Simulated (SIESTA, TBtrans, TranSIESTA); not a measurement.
## Transport through Rh(111) with the stacking steps -

A study of how the conductance of Rh(111) with the stacking steps - changes with the level of theory. The current runs along the third cell vector; the first and last atoms are layers of the leads.

Program: SIESTA 5.4.2, TranSIESTA 5.4.2 and TBtrans 5.4.2. Level of theory: PBE, numerical atomic orbitals (DZP), PseudoDojo norm-conserving files converted to PSML; other levels are named step by step, in the first sound run; inputs show where later runs differ. Results are calculated unless marked as measured.

**1. The starting structure**

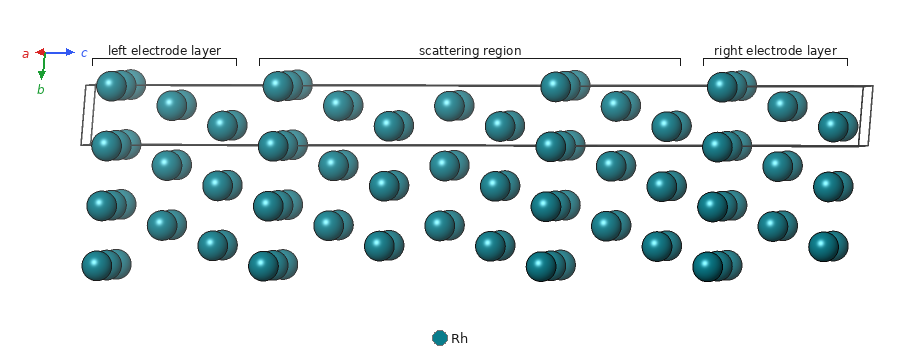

Start, viewed from the side, with the c axis across the page; rhodium blue. 2×3×1 cells are drawn. Some periodic images of atoms are drawn too.

The cell holds 14 atoms: 14 Rh. Cell: a = 2.708 Å, b = 2.708 Å, c = 30.958 Å, α = 90.0°, β = 90.0°, γ = 60.0°. Regions: left electrode layer, 3 atoms (3 Rh); scattering region, 8 atoms (8 Rh); right electrode layer, 3 atoms (3 Rh). The structure's axis is c.

Coordinates:

```xyz
14
Lattice="2.7082 0.0000 0.0000 1.3541 2.3454 0.0000 0.0000 0.0000 30.9575" Properties=species:S:1:pos:R:3 pbc="T T T"
Rh    0.0000    0.0000    1.1056
Rh    1.3541    0.7818    3.3169
Rh    2.7082    1.5636    5.5281
Rh    0.0000    0.0000    7.7394
Rh    1.3541    0.7818    9.9506
Rh    2.7082    1.5636   12.1619
Rh    1.3541    0.7818   14.3731
Rh    2.7082    1.5636   16.5844
Rh    0.0000    0.0000   18.7956
Rh    1.3541    0.7818   21.0069
Rh    2.7082    1.5636   23.2181
Rh    0.0000    0.0000   25.4294
Rh    1.3541    0.7818   27.6406
Rh    2.7082    1.5636   29.8519
```

**2. The electrode**

First the electrode alone: a periodic run of one principal layer, saved for the self-energies. Its Fermi level is the reference for all that follows.

Contents of ELEC.fdf:

```
SystemLabel ELEC
NumberOfAtoms 3
NumberOfSpecies 1
%block ChemicalSpeciesLabel
  1 45 Rh
%endblock ChemicalSpeciesLabel
LatticeConstant 1.0 Ang
%block LatticeVectors
  2.708219 0.000000 0.000000
  1.354109 2.345386 0.000000
  0.000000 0.000000 6.633755
%endblock LatticeVectors
AtomicCoordinatesFormat Ang
%block AtomicCoordinatesAndAtomicSpecies
  0.000000 0.000000 1.105626 1
  1.354109 0.781795 3.316877 1
  2.708219 1.563591 5.528129 1
%endblock AtomicCoordinatesAndAtomicSpecies
XC.Functional GGA
XC.Authors PBE
PAO.BasisSize DZP
PAO.EnergyShift 0.01 Ry
PAO.SplitNorm 0.15
Mesh.Cutoff 300 Ry
ElectronicTemperature 300 K
Spin non-polarized
MaxSCFIterations 200
SCF.MustConverge true
SCF.DM.Tolerance 0.0001
SCF.H.Tolerance 0.001 eV
SCF.Mixer.Method Pulay
SCF.Mixer.Weight 0.05
SCF.Mixer.History 10
WriteMullikenPop 1
%block kgrid.MonkhorstPack
  10 0 0 0.0
  0 10 0 0.0
  0 0 14 0.0
%endblock kgrid.MonkhorstPack
Diag.ParallelOverK true
TS.HS.Save true
TS.DE.Save true
```

On the command line:

```console
OMP_NUM_THREADS=1 mpirun -n 4 siesta ELEC.fdf > dzp.lead.out
```

Output:

```text
[set-up: chosen lines alone; mixer, timer, moment and ruler lines and repeats of a warning are left out throughout]
                           *  WELCOME TO SIESTA  *
reinit: Reading from file ELEC.fdf
reinit: System Label: ELEC
Semicore shell(s) with  8 electrons included in the valence for Rh
%block PAO.Basis                 # Define Basis set
# WARNING: This information might be incomplete!
Rh                    5                    # Species label, number of l-shells
 n=4   0   1                         # n, l, Nzeta
   2.635
   1.000
 n=5   0   2                         # n, l, Nzeta
   7.297      5.403
   1.000      1.000
 n=4   1   1                         # n, l, Nzeta
   2.985
   1.000
 n=5   1   1                         # n, l, Nzeta
   7.297
   1.000
 n=4   2   2                         # n, l, Nzeta
   4.772      3.173
   1.000      1.000
%endblock PAO.Basis
siesta: System type = bulk
initatomlists: Number of atoms, orbitals, and projectors:      3    57    54
redata: Spin configuration                          = none
redata: Mesh Cutoff                                 =   300.0000 Ry
redata: Max. number of SCF Iter                     =      200
Total number of electrons:    51.000000
siesta: k-grid: Number of k-points = 760
Attempting to read DM from file... Failed...
InitMesh: MESH = 30 x 30 x 72 = 64800
InitMesh: Mesh cutoff (required, used) =   300.000   325.573 Ry
[...]
iscf     Eharris(eV)        E_KS(eV)     FreeEng(eV)     dDmax    Ef(eV) dHmax(eV)
   scf:    1    -9536.334868    -9563.842358    -9563.849145  0.559254 -0.648019  9.566516
   scf:    2    -9567.253919    -9565.577622    -9565.584990  0.073238 -0.929451  8.491015
   scf:    3    -9574.593827    -9571.984480    -9571.993461  0.518503 -3.214007  0.125764
   scf:    4    -9571.987382    -9571.987808    -9571.996685  0.014478 -3.147985  0.137288
   scf:    5    -9571.989021    -9571.988486    -9571.997355  0.004695 -3.218385  0.022089
   scf:    6    -9571.988546    -9571.988521    -9571.997395  0.000928 -3.219198  0.011329
   scf:    7    -9571.988513    -9571.988519    -9571.997402  0.000516 -3.223856  0.000769
   scf:    8    -9571.988502    -9571.988511    -9571.997399  0.000321 -3.226416  0.005900
   scf:    9    -9571.988524    -9571.988518    -9571.997402  0.000343 -3.224550  0.000084
mix: Pulay -- inversion failed, > SVD [rank/size] 3 / 8
   scf:   10    -9571.988519    -9571.988518    -9571.997402  0.000008 -3.224629  0.000134
SCF Convergence by DM+H criterion
max |DM_out - DM_in|         :     0.0000082676
max |H_out - H_in|      (eV) :     0.0001336994
SCF cycle converged after 10 iterations
[...]
siesta: E_KS(eV) =            -9571.9885
[...]
Max    0.000007    constrained
[...]
siesta: Final energy (eV):
siesta:  Band Struct. =   -1559.755753
siesta:       Kinetic =    3160.759350
siesta:       Hartree =    1565.906330
siesta:         Edftu =       0.000000
siesta:       Eso     =       0.000000
siesta:    Ext. field =       0.000000
siesta:         Exch. =   -1450.779337
siesta:         Corr. =     -92.294585
siesta:     Bulk bias =       0.000000
siesta:   Exch.-corr. =   -1543.073922
siesta:  Ion-electron =   -6573.194441
siesta:       Ion-ion =   -6182.385835
siesta:       Ekinion =       0.000000
siesta: D3 dispersion =       0.000000
siesta:         Total =   -9571.988518
siesta:         Fermi =      -3.224629
[...]
WARNING: BASIS_ENTHALPY and BASIS_HARRIS_ENTHALPY files are deprecated. They will be removed in future releases.
[...]
Mulliken Atomic Populations:
Atom #   charge [q] valence [e]  Species
     1     0.000000   17.000000  Rh
     2     0.000000   17.000000  Rh
     3    -0.000000   17.000000  Rh
--------------------
 Total     0.000000
[...]
Job completed
Job completed
```

It took 9.6 s on 4 MPI ranks of Arm Neoverse V2, shared host; peak memory 0.68 GiB.

This step gave:

```
free energy                                    : -9571.9974 eV
Fermi energy                                   : -3.225 eV
orbitals                                       : 57
largest coupling past the next principal layer : 0 eV
```

SIESTA lists orbital radii in bohr. The longest on the lead's atoms, 7.30 bohr, is 3.86 Å, so two such orbitals overlap up to 7.72 Å; the nearest atoms of layers two apart are 8.98 Å apart. The projectors of the pseudopotentials let the Hamiltonian reach a little farther than the overlap.

A principal layer may touch only the next one. The stored Hamiltonian has no element past the next layer.

**3. The junction at zero bias, case PBE, DZP**

This step: PBE, numerical atomic orbitals (DZP), PseudoDojo norm-conserving files converted to PSML; open system by non-equilibrium Green functions (TranSIESTA 5.4.2).

Now the junction itself. A periodic cycle gives a start, then the density is found from Green functions with open boundaries, summed on a complex contour that starts below the deepest valence shell.

Contents of DEV.fdf:

```
SystemLabel DEV
NumberOfAtoms 14
NumberOfSpecies 1
%block ChemicalSpeciesLabel
  1 45 Rh
%endblock ChemicalSpeciesLabel
LatticeConstant 1.0 Ang
%block LatticeVectors
  2.708219 0.000000 0.000000
  1.354109 2.345386 0.000000
  0.000000 0.000000 30.957521
%endblock LatticeVectors
AtomicCoordinatesFormat Ang
%block AtomicCoordinatesAndAtomicSpecies
  0.000000 0.000000 1.105626 1
  1.354109 0.781795 3.316877 1
  2.708219 1.563591 5.528129 1
  0.000000 0.000000 7.739380 1
  1.354109 0.781795 9.950632 1
  2.708219 1.563591 12.161883 1
  1.354109 0.781795 14.373135 1
  2.708219 1.563591 16.584386 1
  0.000000 0.000000 18.795638 1
  1.354109 0.781795 21.006890 1
  2.708219 1.563591 23.218141 1
  0.000000 0.000000 25.429393 1
  1.354109 0.781795 27.640644 1
  2.708219 1.563591 29.851896 1
%endblock AtomicCoordinatesAndAtomicSpecies
XC.Functional GGA
XC.Authors PBE
PAO.BasisSize DZP
PAO.EnergyShift 0.01 Ry
PAO.SplitNorm 0.15
Mesh.Cutoff 300 Ry
ElectronicTemperature 300 K
Spin non-polarized
MaxSCFIterations 200
SCF.MustConverge true
SCF.DM.Tolerance 0.002
SCF.H.Tolerance 0.03 eV
TS.SCF.DM.Tolerance 0.0001
TS.SCF.H.Tolerance 2.205e-04 Ry
SCF.Mixer.Method Pulay
SCF.Mixer.Weight 0.05
SCF.Mixer.History 10
WriteMullikenPop 1
%block kgrid.MonkhorstPack
  10 0 0 0.0
  0 10 0 0.0
  0 0 2 0.0
%endblock kgrid.MonkhorstPack
%block TS.Elecs
  Left
  Right
%endblock TS.Elecs
%block TS.Elec.Left
  HS ELEC.TSHS
  DM-init bulk
  chemical-potential Left
  semi-inf-direction -A3
  electrode-position 1
  bulk true
  Eta 0.0001 eV
  Out-of-core true
  tbt.Out-of-core false
%endblock TS.Elec.Left
%block TS.Elec.Right
  HS ELEC.TSHS
  DM-init bulk
  chemical-potential Right
  semi-inf-direction +A3
  electrode-position end -1
  bulk true
  Eta 0.0001 eV
  Out-of-core true
  tbt.Out-of-core false
%endblock TS.Elec.Right
%block TS.ChemPots
  Left
  Right
%endblock TS.ChemPots
%block TS.ChemPot.Left
  mu V/2
  contour.eq
    begin
      C-Left
      T-Left
    end
%endblock TS.ChemPot.Left
%block TS.Contour.C-Left
  part circle
  from -100.0 eV + V/2 to -10 kT + V/2
  points 40
  method g-legendre
%endblock TS.Contour.C-Left
%block TS.Contour.T-Left
  part tail
  from prev to inf
  points 10
  method g-fermi
%endblock TS.Contour.T-Left
%block TS.ChemPot.Right
  mu -V/2
  contour.eq
    begin
      C-Right
      T-Right
    end
%endblock TS.ChemPot.Right
%block TS.Contour.C-Right
  part circle
  from -100.0 eV - V/2 to -10 kT - V/2
  points 40
  method g-legendre
%endblock TS.Contour.C-Right
%block TS.Contour.T-Right
  part tail
  from prev to inf
  points 10
  method g-fermi
%endblock TS.Contour.T-Right
TS.Elecs.Neglect.Principal true
TS.Contours.Eq.Pole 2.5 eV
%block TS.Contours.nEq
  neq
%endblock TS.Contours.nEq
%block TS.Contour.nEq.neq
  part line
  from -|V|/2 - 5 kT to |V|/2 + 5 kT
  delta 0.02 eV
  method mid-rule
%endblock TS.Contour.nEq.neq
Diag.ParallelOverK true
SaveElectrostaticPotential true
DM.UseSaveDM true
SolutionMethod transiesta
TS.Voltage 0 eV
TS.SCF.dQ.Converge false
TS.Contours.nEq.Eta 0.005 eV
```

On the command line:

```console
OMP_NUM_THREADS=1 mpirun -n 4 siesta DEV.fdf > dzp.scf0.out
```

Output:

```text
[set-up: chosen lines alone; mixer, timer, moment and ruler lines and repeats of a warning are left out throughout]
                           *  WELCOME TO SIESTA  *
reinit: Reading from file DEV.fdf
reinit: System Label: DEV
Semicore shell(s) with  8 electrons included in the valence for Rh
# WARNING: This information might be incomplete!
siesta: System type = bulk
initatomlists: Number of atoms, orbitals, and projectors:     14   266   252
redata: Spin configuration                          = none
redata: Mesh Cutoff                                 =   300.0000 Ry
redata: Max. number of SCF Iter                     =      200
Total number of electrons:   238.000000
siesta: k-grid: Number of k-points = 116
Electrode: Left has very few k-points in the semi-infinite direction, at least 20 is recommended.
ts: Voltage                                         =    0.0000 Volts
ts: Electronic temperature                          =  300.000000 K
ts: Solution method                                 =    BTD
ts:           >> Electrodes <<
ts: >> Left
ts:   Semi-infinite direction for electrode         = negative wrt. E3
ts:   Chemical shift                                =    0.000000 eV
ts:   Electronic temperature                        =  300.000000 K
ts:   Bulk H, S in electrode region                 =    T
ts: >> Right
ts:   Semi-infinite direction for electrode         = positive wrt. E3
ts:   Chemical shift                                =    0.000000 eV
ts:   Electronic temperature                        =  300.000000 K
ts:   Bulk H, S in electrode region                 =    T
ts:            >> Residual contour <<
ts:    Number of poles                              =   16
ts:          >> Equilibrium contour <<
 Left principal cell is perfect!
 Right principal cell is perfect!
Attempting to read DM, EDM from TSDE file... Failed...
Attempting to read DM from file... Failed...
transiesta: Initialization run using siesta
InitMesh: MESH = 30 x 30 x 324 = 291600
InitMesh: Mesh cutoff (required, used) =   300.000   302.733 Ry
[...]
iscf     Eharris(eV)        E_KS(eV)     FreeEng(eV)     dDmax    Ef(eV) dHmax(eV)
   scf:    1   -44501.187256   -44630.663471   -44630.695341  0.578105 -0.634378 25.432547
   scf:    2   -44154.518018   -44481.311604   -44481.351328  0.188446 -1.348863218.182973
   scf:    3   -44351.193530   -44596.756382   -44596.792905  0.240455 -0.937904126.797887
   scf:    4   -44601.441767   -44599.268206   -44599.304956  0.023280 -0.888393120.516304
   scf:    5   -44661.789220   -44647.159715   -44647.204701  0.507699 -3.822705 73.809134
   scf:    6   -44673.946887   -44664.159088   -44664.203881  0.105202 -4.389925 29.852804
   scf:    7   -44666.151777   -44665.317004   -44665.361528  0.006596 -4.364993 27.475720
   scf:    8   -44669.635218   -44667.777618   -44667.821524  0.012890 -4.352099 16.381892
   scf:    9   -44668.463450   -44669.141846   -44669.185201  0.023982 -4.333947  3.628764
   scf:   10   -44668.769554   -44668.996374   -44669.039894  0.006340 -4.327579  3.248500
   scf:   11   -44669.024056   -44669.010502   -44669.054021  0.000281 -4.326600  2.828269
   scf:   12   -44668.505863   -44668.850476   -44668.893848  0.006506 -4.355615  9.820071
   scf:   13   -44669.294737   -44669.125091   -44669.168538  0.003509 -4.366756  4.171487
   scf:   14   -44669.202039   -44669.204176   -44669.247657  0.004782 -4.377704  0.532374
   scf:   15   -44669.205679   -44669.205279   -44669.248782  0.002281 -4.393569  0.286871
   scf:   16   -44669.205481   -44669.205470   -44669.248980  0.000392 -4.400884  0.037255
   scf:   17   -44669.205430   -44669.205461   -44669.248980  0.000277 -4.407080  0.053866
   scf:   18   -44669.205487   -44669.205476   -44669.248990  0.000144 -4.405889  0.022873
SCF Convergence by DM+H criterion
max |DM_out - DM_in|         :     0.0001435257
max |H_out - H_in|      (eV) :     0.0228728215
SCF cycle converged after 18 iterations
[...]
*  WELCOME TO TRANSIESTA  *
[...]
transiesta: Initializing bulk DM in electrodes.
[...]
transiesta: Charge distribution, target =    238.00000
Total charge                  [Q]  :    238.00153
Device                        [D]  :    135.49289
Left                          [E1] :    50.49311
Left                 / device [C1] :     0.50780
Right                         [E2] :    50.49311
Right                / device [C2] :     0.50773
Other                         [O]  :      0.50689
Excess charge                [dQ]  :  1.53198E-03
ts-q:         D        E1        C1        E2        C2         dQ
ts-q:   135.329    50.493     0.461    50.493     0.523 -0.194E+00
[...]
iscf     Eharris(eV)        E_KS(eV)     FreeEng(eV)     dDmax    Ef(eV) dHmax(eV)
ts-scf:    1   -52135.567608   -52139.069654   -52139.069654  0.016883 -4.405889 10.177318
ts-q:   140.754    50.493     0.733    50.493     0.221  0.520E+01
ts-scf:    2   -50366.757774   -51805.979057   -51805.979057  0.462969 -4.405889321.519404
ts-q:   135.374    50.493     0.660    50.493     0.338 -0.134E+00
[... further lines left out ...]
ts-q:   135.480    50.493     0.516    50.493     0.507 -0.373E-02
ts-scf:    8   -52140.969546   -52141.034209   -52141.034209  0.002769 -4.405889  0.928557
ts-q:   135.488    50.493     0.507    50.493     0.507 -0.455E-02
ts-scf:    9   -52140.705814   -52140.872616   -52140.872616  0.003403 -4.405889  0.187215
ts-q:   135.489    50.493     0.510    50.493     0.508  0.583E-04
ts-scf:   10   -52141.147141   -52141.007087   -52141.007087  0.001198 -4.405889  0.187924
ts-q:   135.493    50.493     0.508    50.493     0.508  0.213E-02
ts-scf:   11   -52141.143460   -52141.074155   -52141.074155  0.001691 -4.405889  0.042166
ts-q:   135.492    50.493     0.508    50.493     0.507  0.347E-03
ts-scf:   12   -52141.036710   -52141.056493   -52141.056493  0.000365 -4.405889  0.031905
ts-q:   135.493    50.493     0.509    50.493     0.508  0.193E-02
ts-scf:   13   -52141.143475   -52141.099065   -52141.099065  0.000542 -4.405889  0.053930
ts-q:   135.492    50.493     0.508    50.493     0.507  0.617E-03
ts-scf:   14   -52141.060877   -52141.080769   -52141.080769  0.000522 -4.405889  0.003091
ts-q:   135.492    50.493     0.508    50.493     0.507  0.626E-03
ts-scf:   15   -52141.084020   -52141.082389   -52141.082389  0.000059 -4.405889  0.007360
ts-q:   135.492    50.493     0.508    50.493     0.507  0.449E-03
ts-scf:   16   -52141.058700   -52141.070650   -52141.070650  0.000192 -4.405889  0.006005
ts-q:   135.492    50.493     0.508    50.493     0.507  0.420E-03
ts-scf:   17   -52141.064480   -52141.067583   -52141.067583  0.000052 -4.405889  0.004294
ts-q:   135.492    50.493     0.508    50.493     0.507  0.427E-03
ts-scf:   18   -52141.066265   -52141.066920   -52141.066920  0.000034 -4.405889  0.004640
ts-q:   135.492    50.493     0.508    50.493     0.507  0.434E-03
ts-scf:   19   -52141.062447   -52141.064679   -52141.064679  0.000052 -4.405889  0.001704
SCF Convergence by DM+H criterion
max |DM_out - DM_in|         :     0.0000518409
max |H_out - H_in|      (eV) :     0.0017039059
     Q(TS) - Q(dev)          :     0.0004335060
SCF cycle converged after 19 iterations
[...]
siesta: E_KS(eV) =           -44669.2223
[...]
Max    0.154079    constrained
[...]
Max    0.154079    constrained
[...]
transiesta: Charge distribution, target =    238.00000
Total charge                  [Q]  :    238.00043
Device                        [D]  :    135.49224
Left                          [E1] :    50.49311
Left                 / device [C1] :     0.50767
Right                         [E2] :    50.49311
Right                / device [C2] :     0.50741
Other                         [O]  :      0.50689
Excess charge                [dQ]  :  4.33506E-04
[...]
siesta: Final energy (eV):
siesta:  Band Struct. =   -7562.489208
siesta:       Kinetic =   14750.925728
siesta:       Hartree =    7024.097590
siesta:         Edftu =       0.000000
siesta:       Eso     =       0.000000
siesta:    Ext. field =       0.000000
siesta:         Exch. =   -6770.358842
siesta:         Corr. =    -430.716322
siesta:     Bulk bias =       0.000000
siesta:   Exch.-corr. =   -7201.075164
siesta:  Ion-electron =  -30392.234924
siesta:       Ion-ion =  -28850.935517
siesta:       Ekinion =       0.000000
siesta: D3 dispersion =       0.000000
siesta:         Total =  -44669.222287
ts:         E-dN  =       0.000000
ts:     Band Stru =   -4330.786636
ts:       Kinetic =    8435.181720
ts:      Ion-elec =  -31548.333308
ts:         Total =  -52141.064679
siesta:         Fermi =      -4.405889
siesta: Atomic forces (eV/Ang):
siesta:      1   -0.000000    0.000000    0.000240
siesta:      2    0.000001    0.000001   -0.063059
siesta:      3   -0.000006   -0.000004   -0.090914
siesta:      4    0.000002    0.000001    0.023179
siesta:      5    0.000001    0.000001   -0.044777
siesta:      6   -0.000085   -0.000050   -0.153163
siesta:      7    0.000085    0.000050    0.154079
siesta:      8   -0.000001   -0.000001    0.045941
siesta:      9   -0.000001   -0.000000   -0.056070
siesta:     10   -0.000001    0.000000   -0.001354
siesta:     11    0.000000    0.000000    0.016360
siesta:     12    0.000004    0.000002    0.111086
siesta:     13    0.000002    0.000001    0.057600
siesta:     14   -0.000001   -0.000001   -0.000039
siesta: ----------------------------------------
siesta:    Tot    0.000001   -0.000001   -0.000892
[...]
WARNING: BASIS_ENTHALPY and BASIS_HARRIS_ENTHALPY files are deprecated. They will be removed in future releases.
[...]
Mulliken Atomic Populations:
Atom #   charge [q] valence [e]  Species
     1    -0.000000   17.000000  Rh
     2     0.000026   16.999974  Rh
     3    -0.000415   17.000415  Rh
     4    -0.000181   17.000181  Rh
     5     0.007149   16.992851  Rh
     6    -0.006860   17.006860  Rh
     7    -0.006581   17.006581  Rh
     8     0.007245   16.992755  Rh
     9    -0.001503   17.001503  Rh
    10     0.000694   16.999306  Rh
    11     0.000254   16.999746  Rh
    12    -0.000277   17.000277  Rh
    13     0.000016   16.999984  Rh
    14    -0.000000   17.000000  Rh
--------------------
 Total    -0.000434
[...]
Job completed
Job completed
```

The job ended after 2.6 min (4 MPI ranks; peak memory 0.94 GiB).

Numbers from this step:

```yaml
orbitals: 266
excess_charge_of_the_open_region: 4.34e-4 e
```

The open region is not held to a fixed charge; it ends 4.3e-4 electron over neutrality, which is small.

(Part 1 of 3 ends here.)

[Logs are printed without paths, hosts, clocks, repeated set-up lines and the standing remarks that a program may print on its own settings, such as how far it seeks lower states.]

[Hosts, paths, dates, database ids (printed as entryN), source tags and the programs' standing remarks are cut or masked in the printed files.]

[The hand estimate by Mott's formula is printed only where it lies within 25 % of the full integral.]
